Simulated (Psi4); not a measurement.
# One shape, several levels: CH3BI (SMILES C[B]I)

Wanted: a comparison of 3 runs (UHF/def2-TZVP, UTPSSh/3-21G, UPBE0/def2-SVP) of CH3BI. 

The calculation is run with Psi4 1.11.

### Step 1. Starting point

The species is CH3BI (6 atoms), meant as a doublet with charge 0. As SMILES, `C[B]I`. The shape is that of a PBE0-D4/def2-TZVP optimisation.

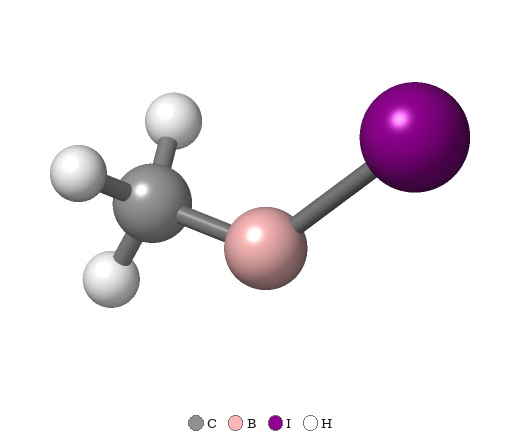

The structure, seen from a chosen angle (carbon grey, boron pink, iodine purple, hydrogen white).

### Step 2. Energy and gradient at UHF/def2-TZVP (core potential) (run 1)

Input file ch3bi.py:

```python
import psi4

psi4.set_memory(1600000000)
psi4.set_num_threads(1)
psi4.set_output_file('ch3bi.out', False)

mol = psi4.geometry("""
0 2
C     -0.352500     0.347900    -0.326400
B      0.116300    -1.039600     0.152300
I      1.780800    -1.479700     1.356800
H     -1.008500     0.739900     0.464400
H      0.460100     1.068800    -0.456500
H     -0.954000     0.298800    -1.236900
symmetry c1
no_reorient
no_com
""")

options = {'basis': 'def2-TZVP', 'reference': 'uhf', 'puream': True, 'e_convergence': 1e-09, 'd_convergence': 1e-08, 'scf_type': 'pk', 'maxiter': 200}
psi4.set_options(options)

e, wfn = psi4.gradient('hf', molecule=mol, return_wfn=True)
psi4.oeprop(wfn, 'DIPOLE', 'MAYER_INDICES', 'QUADRUPOLE')
print('gradient / Eh bohr^-1')
print(e.np.round(6))
print(f'energy = {wfn.energy():.10f} Eh')
```

Started as:

```
$ python ch3bi.py
```

ch3bi.out:

```text
[...]
    !!!  WARNING: ECP capability is in beta. Please check occupations closely.  !!!
[...]
  Running in c1 symmetry.
[...]
  Nuclear repulsion =   89.919822620756705
[...]
  Multiplicity = 2
[...]
  Nalpha       = 20
  Nbeta        = 19
[...]
    Number of basis functions: 130
[...]
   @UHF iter   1:  -360.76587530280420   -3.26231e+00   4.79711e-03 ADIIS/DIIS
[...]
   @UHF iter  17:  -360.95228022486475   -1.47793e-11   8.79049e-09 DIIS
[...]
   @S^2 Observed:                7.568919051E-01
[...]
  @UHF Final Energy:  -360.95228022486475
   => Energetics <=
    Nuclear Repulsion Energy =             89.9198226207567046
    One-Electron Energy =                -782.1407446349667225
    Two-Electron Energy =                 331.2686417893452813
    Total Energy =                       -360.9522802248647508
  UHF NO Occupations:
  HONO-2 :   18  A 1.9994398
  HONO-1 :   19  A 1.9979041
[...]
  -Total Gradient:
     Atom            X                  Y                   Z
    ------   -----------------  -----------------  -----------------
       1        0.004675956748    -0.012542804550     0.003065267081
       2        0.005249442325     0.004931329016     0.003521581381
       3       -0.007704558881     0.002022761524    -0.005569267088
       4       -0.003122750283     0.001676840869     0.003685137374
       5        0.004595505887     0.004167647119    -0.000241137714
       6       -0.003693595798    -0.000255773978    -0.004461581034
[...]
 Multipole Moments:
 ------------------------------------------------------------------------------------
     Multipole            Electronic (a.u.)      Nuclear  (a.u.)        Total (a.u.)
 ------------------------------------------------------------------------------------
 L = 1.  Multiply by 2.5417464519 to convert [e a0] to [Debye]
 Dipole X            :        -78.7147405           78.3935876           -0.3211530
 Dipole Y            :         72.2780489          -71.8012780            0.4767709
 Dipole Z            :        -59.7727647           59.5152236           -0.2575411
 Magnitude           :                                                    0.6299025
 L = 2.  Multiply by 1.3450342976 to convert [e a0^2] to [Debye ang]
 Quadrupole XX       :       -324.1757647          293.6603105          -30.5154542
 Quadrupole XY       :        242.1038608         -241.9613163            0.1425445
[...]
```

The script printed:

```text
gradient / Eh bohr^-1
[[ 0.004676 -0.012543  0.003065]
 [ 0.005249  0.004931  0.003522]
 [-0.007705  0.002023 -0.005569]
 [-0.003123  0.001677  0.003685]
 [ 0.004596  0.004168 -0.000241]
 [-0.003694 -0.000256 -0.004462]]
energy = -360.9522802249 Eh
```

Run time: 18 s. Hardware: 1 thread of INTEL XEON PLATINUM 8581C at 2.30GHz (Emerald Rapids), shared host; peak memory 0.74 GiB.

### Step 3. Energy and forces at UTPSSh/3-21G (run 2)

Input file ch3bi.in:

```
memory 1600 MB

molecule system {
  0 2
  C     -0.352500     0.347900    -0.326400
  B      0.116300    -1.039600     0.152300
  I      1.780800    -1.479700     1.356800
  H     -1.008500     0.739900     0.464400
  H      0.460100     1.068800    -0.456500
  H     -0.954000     0.298800    -1.236900
  symmetry c1
  no_reorient
  no_com
}

set {
  reference uks
  puream true
  e_convergence 1e-09
  d_convergence 1e-08
  scf_type pk
  dft_radial_points 99
  dft_spherical_points 590
  maxiter 200
}

energy_value, wavefunction = gradient("tpssh/3-21G", return_wfn=True)
oeprop(wavefunction, "LOWDIN_CHARGES", "MAYER_INDICES", "DIPOLE", title="TPSSH")
```

Started as:

```
$ psi4 -i ch3bi.in -o ch3bi.out -n 1
```

ch3bi.out:

```text
[...]
  Running in c1 symmetry.
[...]
  Nuclear repulsion =  164.276900597268138
[...]
  Multiplicity = 2
[...]
  Nalpha       = 34
  Nbeta        = 33
[...]
    Number of basis functions: 55
[...]
   @UKS iter   1: -6953.86222572316910   -1.11806e+00   1.03350e-02 DIIS/ADIIS
[...]
   @UKS iter  12: -6954.03453590742629   -4.54747e-12   5.08441e-09 DIIS
[...]
   @S^2 Observed:                7.530430146E-01
[...]
  @UKS Final Energy: -6954.03453590742629
   => Energetics <=
    Nuclear Repulsion Energy =            164.2769005972681384
    One-Electron Energy =               -9890.4777911628007132
    Two-Electron Energy =                2940.5173138480290618
    DFT Exchange-Correlation Energy =    -168.3509591899218094
    Empirical Dispersion Energy =           0.0000000000000000
    VV10 Nonlocal Energy =                  0.0000000000000000
    Total Energy =                      -6954.0345359074253793
[...]
  -Total Gradient:
     Atom            X                  Y                   Z
    ------   -----------------  -----------------  -----------------
       1        0.000359535825    -0.002804158489     0.000913147916
       2        0.013901689242     0.004947538398     0.009718052494
       3       -0.017422363958     0.005102071739    -0.012573760830
       4        0.003386291152    -0.003187810594    -0.002893694182
       5       -0.002132323427    -0.003929814408     0.001297877505
       6        0.001905439406    -0.000151393538     0.003539778769
[...]
 Multipole Moments:
 ------------------------------------------------------------------------------------
     Multipole            Electronic (a.u.)      Nuclear  (a.u.)        Total (a.u.)
 ------------------------------------------------------------------------------------
 L = 1.  Multiply by 2.5417464519 to convert [e a0] to [Debye]
 Dipole X            :       -172.8114149          172.6198675           -0.1915474
 Dipole Y            :        150.6695451         -150.0956549            0.5738902
 Dipole Z            :       -131.4544576          131.3066750           -0.1477826
 Magnitude           :                                                    0.6228001
[...]
```

Wall time 21 s (1 thread of INTEL XEON PLATINUM 8581C at 2.30GHz (Emerald Rapids), shared host); peak memory 1.1 GiB.

### Step 4. Energy and forces at UPBE0/def2-SVP (core potential) (run 3)

Input file input.json:

```json
{
 "schema_name": "qcschema_input",
 "schema_version": 1,
 "molecule": {
  "schema_name": "qcschema_molecule",
  "schema_version": 2,
  "symbols": ["C", "B", "I", "H", "H", "H"],
  "geometry": [-0.66612846, 0.65743572, -0.61680661, 0.21977515, -1.96455928, 0.28780529, 3.36522428, -2.79622775, 2.56398041, -1.9057888, 1.39820836, 0.87758881, 0.86946299, 2.01973928, -0.86265998, -1.80279872, 0.56465017, -2.33740224],
  "molecular_charge": 0,
  "molecular_multiplicity": 2,
  "fix_symmetry": "c1"
 },
 "driver": "gradient",
 "model": {
  "method": "pbe0",
  "basis": "def2-SVP"
 },
 "keywords": {
  "reference": "uks",
  "puream": true,
  "e_convergence": 1e-09,
  "d_convergence": 1e-08,
  "scf_type": "pk",
  "dft_radial_points": 99,
  "dft_spherical_points": 590,
  "maxiter": 200
 }
}
```

Started as:

```
$ psi4 --qcschema input.json -n 1 --memory 1600MB
```

stdout:

```text
[...]
    !!!  WARNING: ECP capability is in beta. Please check occupations closely.  !!!
[...]
  Running in c1 symmetry.
[...]
  Nuclear repulsion =   89.919822641994045
[...]
  Multiplicity = 2
[...]
  Nalpha       = 20
  Nbeta        = 19
[...]
    Number of basis functions: 69
[...]
   @UKS iter   1:  -362.03251077729755   -2.90530e+00   9.91193e-03 DIIS/ADIIS
[...]
   @UKS iter  13:  -362.29540764290243   -2.84217e-12   5.34907e-09 DIIS
[...]
   @S^2 Observed:                7.531889872E-01
[...]
  @UKS Final Energy:  -362.29540764290243
   => Energetics <=
    Nuclear Repulsion Energy =             89.9198226419940454
    One-Electron Energy =                -782.4017716578329100
    Two-Electron Energy =                 355.0845956637070344
    DFT Exchange-Correlation Energy =     -24.8980542907706521
    Empirical Dispersion Energy =           0.0000000000000000
    VV10 Nonlocal Energy =                  0.0000000000000000
    Total Energy =                       -362.2954076429024326
[...]
 Multipole Moments:
 ------------------------------------------------------------------------------------
     Multipole            Electronic (a.u.)      Nuclear  (a.u.)        Total (a.u.)
 ------------------------------------------------------------------------------------
 L = 1.  Multiply by 2.5417464519 to convert [e a0] to [Debye]
 Dipole X            :         28.1783408          -28.3589599           -0.1806192
 Dipole Y            :        -20.6088113           21.1688158            0.5600044
 Dipole Z            :         21.6364512          -21.7825937           -0.1461426
 Magnitude           :                                                    0.6062886
[...]
  -Total Gradient:
     Atom            X                  Y                   Z
    ------   -----------------  -----------------  -----------------
       1       -0.001155499282     0.001798051187    -0.000332225973
       2        0.000887145950     0.002534232528     0.000046757015
       3       -0.001917229726     0.000676464896    -0.001383207902
       4        0.003064098382    -0.001575065595    -0.003683225033
       5       -0.004095142032    -0.003809635430     0.000677868236
       6        0.003217163910     0.000368284887     0.004675148766
[...]
```

The result, in JSON:

```text
{
 "driver": "gradient",
 "model": {
  "method": "pbe0",
  "basis": "def2-SVP"
 },
 "success": true,
 "return_result": [-0.001155499281829165, 0.0017980511873709089, -0.0003322259726970672, 0.0008871459501108361, 0.0025342325282289024, 4.675701457102291e-05, -0.0019172297264797994, 0.0006764648961523623, -0.0013832079021616345, 0.003064098381922148, -0.0015750655948299358, -0.0036832250325678495, -0.004095142032032262, -0.0038096354296870694, 0.0006778682362511695, 0.0032171639101378213, 0.00036828488680440766, 0.004675148766466769],
 "properties": {
  "calcinfo_nbasis": 69,
  "calcinfo_nmo": 69,
  "calcinfo_nalpha": 20,
  "calcinfo_nbeta": 19,
  "calcinfo_natom": 6,
  "nuclear_repulsion_energy": 89.91982264199405,
  "return_energy": -362.29540764290243,
  "return_gradient": [-0.001155499281829165, 0.0017980511873709089, -0.0003322259726970672, 0.0008871459501108361, 0.0025342325282289024, 4.675701457102291e-05, -0.0019172297264797994, 0.0006764648961523623, -0.0013832079021616345, 0.003064098381922148, -0.0015750655948299358, -0.0036832250325678495, -0.004095142032032262, -0.0038096354296870694, 0.0006778682362511695, 0.0032171639101378213, 0.00036828488680440766, 0.004675148766466769],
  "scf_one_electron_energy": -782.4017716578329,
  "scf_two_electron_energy": 355.08459566370703,
  "scf_xc_energy": -24.898054290770652,
  "scf_dipole_moment": [-0.1806191641495829, 0.5600044154589092, -0.14614259369955107],
  "scf_total_energy": -362.29540764290243,
  "scf_total_gradient": [-0.001155499281829165, 0.0017980511873709089, -0.0003322259726970672, 0.0008871459501108361, 0.0025342325282289024, 4.675701457102291e-05, -0.0019172297264797994, 0.0006764648961523623, -0.0013832079021616345, 0.003064098381922148, -0.0015750655948299358, -0.0036832250325678495, -0.004095142032032262, -0.0038096354296870694, 0.0006778682362511695, 0.0032171639101378213, 0.00036828488680440766, 0.004675148766466769],
  "scf_iterations": 13
 }
}
```

It took 14 s on 1 thread of INTEL XEON PLATINUM 8581C at 2.30GHz (Emerald Rapids), shared host; peak memory 0.82 GiB.

### Step 5. Overview of the runs

```csv
run,level,core potential,integration grid,energy (Eh),dipole moment (D),HOMO energy (eV),LUMO energy (eV),wall time
1,UHF/def2-TZVP (core potential),def2,–,-360.952280,1.60,-8.65,1.63,18 s
2,UTPSSh/3-21G,none,99 radial × 590 angular,-6954.034536,1.58,-4.91,-2.09,21 s
3,UPBE0/def2-SVP (core potential),def2,99 radial × 590 angular,-362.295408,1.54,-5.59,-1.78,14 s
```

### Step 6. Results

| quantity | value |
| --- | --- |
| run 3: total energy | -362.29541 Eh |
| run 3: dipole moment | 1.54 D |
| run 3: HOMO energy (highest over α and β) | -5.59 eV |
| run 3: LUMO energy (lowest over α and β) | -1.78 eV |
| run 3: ⟨S²⟩ | 0.753 |
| run 3: largest force on an atom | 0.292 eV/Å |

In words: The dipole moment (its size) runs from 1.54 D (UPBE0/def2-SVP) to 1.60 D (UHF/def2-TZVP). The two ends differ in method and basis. Totals of different functionals can't be ranked against each other. Some runs of one species differ in core potentials or relativity; totals across that change don't compare. In run 2 relativity is left out where basis or elements ask for it. All runs together took 53 s, the longest 21 s.
